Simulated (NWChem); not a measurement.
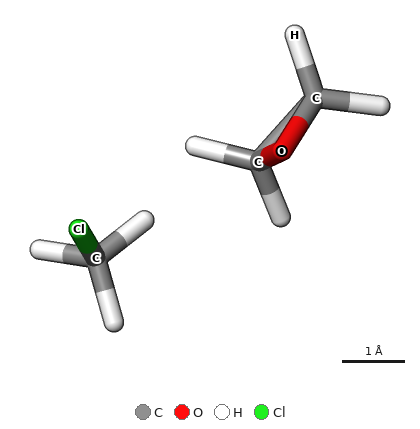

*The structure (stick view, seen at a tilt).*

Bond lengths as drawn: C–C 1.46 Å, C–Cl 1.77 Å, C–H 1.09 Å and C–O 1.42 Å.

# Single-point calculation of C3H7ClO

- system: C3H7ClO
- method: B3LYP/STO-3G, RKS, dispersion D2 (NWChem 7.3.0)

## The input
```
start run
title "C3H7ClO B3LYP"
memory total 2200 mb

geometry units angstroms noautosym nocenter noautoz
   C    -0.613240   -0.263200   -0.297160
   C     0.641260    0.173900    0.303540
   O    -0.348640    1.110300   -0.079760
   H    -0.627940   -0.575000   -1.338360
   H    -1.387140   -0.693400    0.333440
   H     0.788260    0.064500    1.375040
   H     1.547460    0.182900   -0.296760
   C    -2.851310    1.237870   -2.594800
   Cl   -2.483100    2.885980   -3.134770
   H    -2.944350    0.598000   -3.469130
   H    -3.785850    1.254670   -2.038810
   H    -2.040420    0.891130   -1.958450
end

basis spherical bse
   * library STO-3G
end

dft
   xc b3lyp
   mult 1
   disp vdw 2
   grid fine
   convergence energy 1e-08
   iterations 100
   mulliken
   print low
end

task dft energy
```

Hardware: 1 thread of Intel Xeon (Sapphire Rapids), 16 GiB of memory available, shared host.

Launch command:
```bash
nwchem run.nw > run.out
```

## What the program printed
```
Northwest Computational Chemistry Package (NWChem) 7.3.0
             --------------------------------------------------------

           Job information
           ---------------

    nwchem branch   = 7.3.0
    use scalapack   = T
    input           = run.nw
    prefix          = run.
    data base       = ./run.db
    status          = startup
    nproc           =        1

           Memory information
           ------------------

    heap     =     72089598 doubles =      550.0 Mbytes
    stack    =     72089595 doubles =      550.0 Mbytes
    global   =    144179200 doubles =     1100.0 Mbytes (distinct from heap & stack)
    total    =    288358393 doubles =     2200.0 Mbytes
    verify   = yes
    hardfail = no

           Directory information
           ---------------------

  0 permanent = .
  0 scratch   = .

                                NWChem Input Module
                                -------------------

                                   C3H7ClO B3LYP
                                   -------------

 Scaling coordinates for geometry "geometry" by  1.889725989
 (inverse scale =  0.529177249)

                             Geometry "geometry" -> ""
                             -------------------------

 Output coordinates in angstroms (scale by  1.889725989 to convert to a.u.)

  No.       Tag          Charge          X              Y              Z
 ---- ---------------- ---------- -------------- -------------- --------------
    1 C                    6.0000    -0.61324000    -0.26320000    -0.29716000
    2 C                    6.0000     0.64126000     0.17390000     0.30354000
    3 O                    8.0000    -0.34864000     1.11030000    -0.07976000
    4 H                    1.0000    -0.62794000    -0.57500000    -1.33836000
    5 H                    1.0000    -1.38714000    -0.69340000     0.33344000
    6 H                    1.0000     0.78826000     0.06450000     1.37504000
    7 H                    1.0000     1.54746000     0.18290000    -0.29676000
    8 C                    6.0000    -2.85131000     1.23787000    -2.59480000
    9 Cl                  17.0000    -2.48310000     2.88598000    -3.13477000
   10 H                    1.0000    -2.94435000     0.59800000    -3.46913000
   11 H                    1.0000    -3.78585000     1.25467000    -2.03881000
   12 H                    1.0000    -2.04042000     0.89113000    -1.95845000

      Atomic Mass
      -----------

      C                 12.000000
      O                 15.994910
      H                  1.007825
      Cl                34.968850

 Effective nuclear repulsion energy (a.u.)     203.2452106708

            Nuclear Dipole moment (a.u.)
            ----------------------------
        X                 Y               Z
 ---------------- ---------------- ----------------
  -133.0207225142   125.7769114712  -145.2305822771

            XYZ format geometry
            -------------------
    12
 geometry
 C                    -0.61324000    -0.26320000    -0.29716000
 C                     0.64126000     0.17390000     0.30354000
 O                    -0.34864000     1.11030000    -0.07976000
 H                    -0.62794000    -0.57500000    -1.33836000
 H                    -1.38714000    -0.69340000     0.33344000
 H                     0.78826000     0.06450000     1.37504000
 H                     1.54746000     0.18290000    -0.29676000
 C                    -2.85131000     1.23787000    -2.59480000
 Cl                   -2.48310000     2.88598000    -3.13477000
 H                    -2.94435000     0.59800000    -3.46913000
 H                    -3.78585000     1.25467000    -2.03881000
 H                    -2.04042000     0.89113000    -1.95845000

 ==============================================================================
                                internuclear distances
 ------------------------------------------------------------------------------
       center one      |      center two      | atomic units |  angstroms
 ------------------------------------------------------------------------------
    2 C                |   1 C                |     2.75516  |     1.45797
    3 O                |   1 C                |     2.67500  |     1.41555
    3 O                |   2 C                |     2.67492  |     1.41551
    4 H                |   1 C                |     2.05410  |     1.08698
    5 H                |   1 C                |     2.05420  |     1.08704
    6 H                |   2 C                |     2.05424  |     1.08706
    7 H                |   2 C                |     2.05419  |     1.08703
    9 Cl               |   8 C                |     3.35042  |     1.77297
   10 H                |   8 C                |     2.05498  |     1.08745
   11 H                |   8 C                |     2.05518  |     1.08755
   12 H                |   8 C                |     2.05513  |     1.08753
 ------------------------------------------------------------------------------
                         number of included internuclear distances:         11
 ==============================================================================

 ==============================================================================
                                 internuclear angles
 ------------------------------------------------------------------------------
        center 1       |       center 2       |       center 3       |  degrees
 ------------------------------------------------------------------------------
    1 C                |   3 O                |   2 C                |    61.99
    2 C                |   1 C                |   4 H                |   119.49
    2 C                |   1 C                |   5 H                |   119.49
    3 O                |   1 C                |   4 H                |   115.34
    3 O                |   1 C                |   5 H                |   115.34
    4 H                |   1 C                |   5 H                |   115.63
    2 C                |   3 O                |   1 C                |    61.99
    1 C                |   2 C                |   6 H                |   119.49
    1 C                |   2 C                |   7 H                |   119.49
    3 O                |   2 C                |   6 H                |   115.34
    3 O                |   2 C                |   7 H                |   115.34
    6 H                |   2 C                |   7 H                |   115.62
    1 C                |   3 O                |   2 C                |    61.99
    9 Cl               |   8 C                |  10 H                |   108.66
    9 Cl               |   8 C                |  11 H                |   108.65
    9 Cl               |   8 C                |  12 H                |   108.65
   10 H                |   8 C                |  11 H                |   110.28
   10 H                |   8 C                |  12 H                |   110.28
   11 H                |   8 C                |  12 H                |   110.27
 ------------------------------------------------------------------------------
                            number of included internuclear angles:         19
 ==============================================================================

 Summary of "ao basis" -> "" (spherical)
 ------------------------------------------------------------------------------
       Tag                 Description            Shells   Functions and Types
 ---------------- ------------------------------  ------  ---------------------
 *                           STO-3G                   on all atoms

                                 NWChem DFT Module
                                 -----------------

                                   C3H7ClO B3LYP

                      Basis "ao basis" -> "ao basis" (spherical)
                      -----
  [basis functions not shown]

 Summary of "ao basis" -> "ao basis" (spherical)
 ------------------------------------------------------------------------------
       Tag                 Description            Shells   Functions and Types
 ---------------- ------------------------------  ------  ---------------------
 C                           STO-3G                  3        5   2s1p
 O                           STO-3G                  3        5   2s1p
 H                           STO-3G                  1        1   1s
 Cl                          STO-3G                  5        9   3s2p

  Caching 1-el integrals
   Time after variat. SCF:      0.1

     ---------------------------------------------
      Total Density - Mulliken Population Analysis
     ---------------------------------------------

    Atom       Charge   Shell Charges
 -----------   ------   -------------------------------------------------------
    1 C    6     5.78   1.99  1.23  2.55
    2 C    6     5.78   1.99  1.23  2.55
    3 O    8     8.61   2.00  1.86  4.75
    4 H    1     0.96   0.96
    5 H    1     0.96   0.96
    6 H    1     0.96   0.96
    7 H    1     0.96   0.96
    8 C    6     5.75   1.99  1.27  2.49
    9 Cl  17    17.42   2.00  2.00  5.99  1.94  5.48
   10 H    1     0.95   0.95
   11 H    1     0.95   0.95
   12 H    1     0.94   0.94
   Time prior to 1st pass:      0.1

           Memory utilization after 1st SCF pass:
           Heap Space remaining (MW):       35.73            35730718
          Stack Space remaining (MW):       72.09            72089092

   convergence    iter        energy       DeltaE   RMS-Dens  Diis-err    time
 ---------------- ----- ----------------- --------- --------- ---------  ------
 d= 0,ls=0.0,diis     1   -646.2606660892 -8.50D+02  5.50D-02  8.29D-01     0.9
 d= 0,ls=0.0,diis     2   -646.1931044925  6.76D-02  3.07D-02  1.44D+00     1.4
 d= 0,ls=0.0,diis     3   -646.4077145315 -2.15D-01  4.27D-03  8.18D-03     1.9
 d= 0,ls=0.0,diis     4   -646.4084255594 -7.11D-04  1.81D-03  4.31D-03     2.3
 d= 0,ls=0.0,diis     5   -646.4091299070 -7.04D-04  1.65D-04  2.17D-05     2.9
  Resetting Diis
 d= 0,ls=0.0,diis     6   -646.4091336755 -3.77D-06  2.63D-05  5.91D-07     3.5
 d= 0,ls=0.0,diis     7   -646.4091337780 -1.02D-07  8.53D-06  1.98D-08     4.1
 d= 0,ls=0.0,diis     8   -646.4091337788 -8.02D-10  3.87D-06  1.93D-08     4.7

         Total DFT energy =     -646.409133778792
      One electron energy =    -1292.690034797342
           Coulomb energy =      498.728934744312
    Exchange-Corr. energy =      -55.686355467276
 Nuclear repulsion energy =      203.245210670778

    Dispersion correction =       -0.006888929265

 Numeric. integr. density =       50.000001323690

     Total iterative time =      4.6s

     ---------------------------------------------
      Total Density - Mulliken Population Analysis
     ---------------------------------------------

    Atom       Charge   Shell Charges
 -----------   ------   -------------------------------------------------------
    1 C    6     6.09   1.99  1.17  2.93
    2 C    6     6.08   1.99  1.17  2.92
    3 O    8     8.18   2.00  1.91  4.27
    4 H    1     0.91   0.91
    5 H    1     0.91   0.91
    6 H    1     0.91   0.91
    7 H    1     0.91   0.91
    8 C    6     6.21   1.99  1.24  2.98
    9 Cl  17    17.14   2.00  2.00  5.99  1.96  5.19
   10 H    1     0.89   0.89
   11 H    1     0.89   0.89
   12 H    1     0.88   0.88

     -------------------------------------------
      Total Density - Lowdin Population Analysis
     -------------------------------------------

    Atom       Charge   Shell Charges
 -----------   ------   -------------------------------------------------------
    1 C    6     6.03   1.98  1.03  3.01
    2 C    6     6.02   1.98  1.03  3.00
    3 O    8     8.13   2.00  1.81  4.32
    4 H    1     0.96   0.96
    5 H    1     0.96   0.96
    6 H    1     0.95   0.95
    7 H    1     0.95   0.95
    8 C    6     6.11   1.98  1.06  3.06
    9 Cl  17    17.10   2.00  2.00  5.98  1.92  5.21
   10 H    1     0.93   0.93
   11 H    1     0.93   0.93
   12 H    1     0.93   0.93

 Task  times  cpu:        4.7s     wall:        4.7s
 Total times  cpu:        4.7s     wall:        4.7s
```

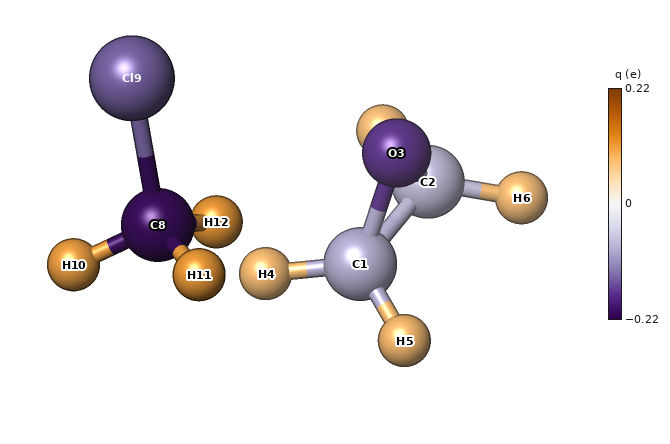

*Mulliken charges, as the colour of each atom (ball-and-stick view, seen at a tilt; atoms are numbered from 1 in the order of the input).*

By element: C −0.21 to −0.08, O −0.18, H +0.09 to +0.12 and Cl −0.14 e.

## Key numbers

```csv
quantity,value
outcome,converged
total energy,−646.409134 hartree
dispersion energy,−0.006889 hartree
wall time,5.4 s
peak memory,0.11 GiB
```
